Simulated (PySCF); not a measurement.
**C₄H₇GePS: NMR shielding calculation**

The run: NMR shielding calculation of C₄H₇GePS, SMILES [PH2][GeH2][c]1cccs1. Method and program: GIAO BHandHLYP/aug-cc-pVDZ NMR shielding, non-relativistic, gas phase (PySCF 2.14.0).

The geometry comes from this level: GFN2-xTB. It belongs to a series of runs on one base structure; here: BHandHLYP/aug-cc-pVDZ; conv 1e-07. Figures and captions count atoms from 1; the log counts them from 0 in places.

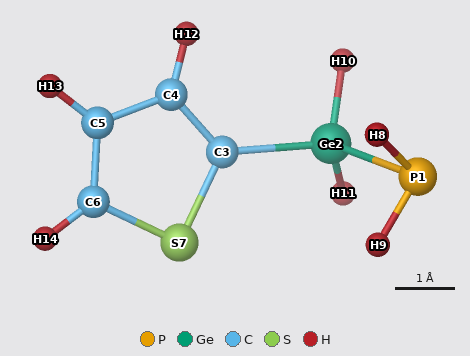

*The structure (ball-and-stick view, seen at a tilt; atoms are numbered from 1 in the order of the input). Sticks mark near contacts.*

Bond lengths as drawn: C–C 1.36 to 1.41 Å, C–Ge 1.94 Å, C–H 1.07 to 1.08 Å, C–S 1.72 to 1.73 Å, Ge–H 1.51 Å, Ge–P 2.30 Å and H–P 1.39 Å.

Input
```
{"job": {"kind": "nmr", "xc": "BHandHLYP", "basis": "aug-cc-pVDZ", "pop": false, "scf": {"conv": 1e-07}}, "charge": 0, "multiplicity": 1}
P     -3.258824     0.404128     0.476097
Ge    -1.660383    -0.613944    -0.828457
C      0.167336    -0.133170    -0.371615
C      1.094293    -0.847281     0.325776
C      2.307000    -0.152111     0.521337
C      2.284079     1.090871    -0.021992
S      0.783312     1.429561    -0.783159
H     -2.547718     0.150464     1.643331
H     -2.668718     1.652967     0.322797
H     -1.743937    -2.115401    -0.715742
H     -1.878242    -0.291552    -2.284569
H      0.909819    -1.847820     0.679749
H      3.154601    -0.561049     1.042263
H      3.056706     1.833864    -0.027982
```

The first line tells a small driver script what to run in PySCF; the rest is the geometry in Å.

Hardware: 1 CPU thread, shared host.

Launched with:
```bash
OMP_NUM_THREADS=1 python <driver script> task.json out
```

Log
```
final grid: 119152 points
cycle   1  E = -2973.0006419228  dE =  7.081e-01  |g| = 2.984e-01  |ddm| = 1.197e+01
cycle   2  E = -2973.0179850351  dE = -1.734e-02  |g| = 2.276e-01  |ddm| = 2.578e+00
cycle   3  E = -2973.0308034470  dE = -1.282e-02  |g| = 7.304e-02  |ddm| = 8.894e-01
cycle   4  E = -2973.0322813536  dE = -1.478e-03  |g| = 2.677e-02  |ddm| = 3.201e-01
cycle   5  E = -2973.0324923377  dE = -2.110e-04  |g| = 3.865e-03  |ddm| = 1.017e-01
cycle   6  E = -2973.0324970942  dE = -4.756e-06  |g| = 1.492e-03  |ddm| = 1.616e-02
cycle   7  E = -2973.0324977938  dE = -6.996e-07  |g| = 5.803e-04  |ddm| = 8.216e-03
cycle   8  E = -2973.0324979258  dE = -1.320e-07  |g| = 2.014e-04  |ddm| = 2.688e-03
cycle   9  E = -2973.0324979407  dE = -1.487e-08  |g| = 1.080e-04  |ddm| = 9.578e-04
converged SCF energy = -2973.0324979407

GIAO shielding tensors (ppm)
atom      isotropic    diamagn.    paramagn.     s11        s22        s33       span
  0 P      634.719     969.744    -335.025    604.414    641.798    657.945     53.531
  1 Ge    1696.049    2768.676   -1072.628   1610.665   1697.711   1779.770    169.105
  2 C       49.558     227.042    -177.484    -23.858     12.214    160.318    184.177
  3 C       66.017     216.989    -150.972    -22.025     61.729    158.348    180.373
  4 C       73.821     229.328    -155.507     -9.031     63.603    166.890    175.921
  5 C       59.233     250.081    -190.848    -35.553     54.109    159.143    194.696
  6 S      329.804    1052.555    -722.751    178.554    356.125    454.733    276.179
  7 H       30.984      33.216      -2.232     25.632     29.399     37.922     12.290
  8 H       30.799      32.733      -1.934     24.733     29.672     37.992     13.259
  9 H       27.224      32.092      -4.868     19.903     22.773     38.997     19.095
 10 H       27.177      30.440      -3.264     20.116     22.719     38.695     18.578
 11 H       24.574      38.246     -13.672     20.948     23.244     29.529      8.580
 12 H       24.755      37.304     -12.548     21.772     25.185     27.309      5.537
 13 H       24.168      39.709     -15.541     21.604     23.420     27.479      5.875
```

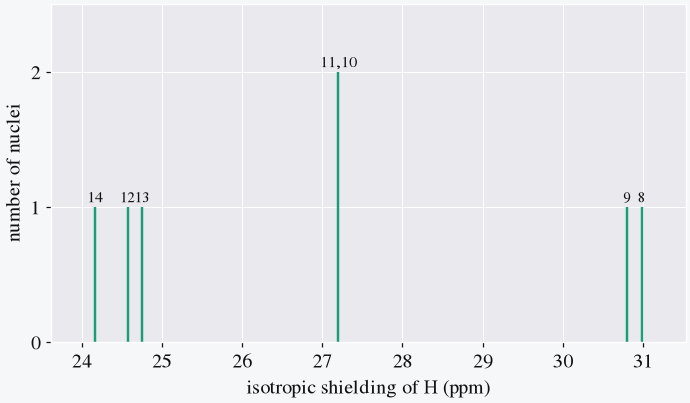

*Isotropic shieldings of the hydrogen nuclei in this fixed geometry, labelled by atom number; shielding grows to the right, so chemical shift grows to the left.*

The least shielded is H14 (24.2 ppm), the most shielded H8 (31.0 ppm).

Summary

| quantity | value |
| --- | --- |
| outcome | converged |
| total energy | −2973.032498 hartree |
| HOMO | −7.61 eV |
| LUMO | 0.10 eV |
| dipole moment | 1.32 D |
| isotropic shielding, P | 634.7 ppm |
| isotropic shielding, Ge | 1696.0 ppm |
| isotropic shielding, C | 49.6 to 73.8 ppm |
| isotropic shielding, S | 329.8 ppm |
| isotropic shielding, H | 24.2 to 31.0 ppm |
| wall time | 43 s |
| peak memory | 0.94 GiB |

Notes

Settings chosen away from the usual ones: BHandHLYP/aug-cc-pVDZ; conv 1e-07. Spin–orbit coupling is left out, which matters for the heavy atoms.

Hardware used: one thread of Arm Neoverse V1. The machine was shared with other jobs.
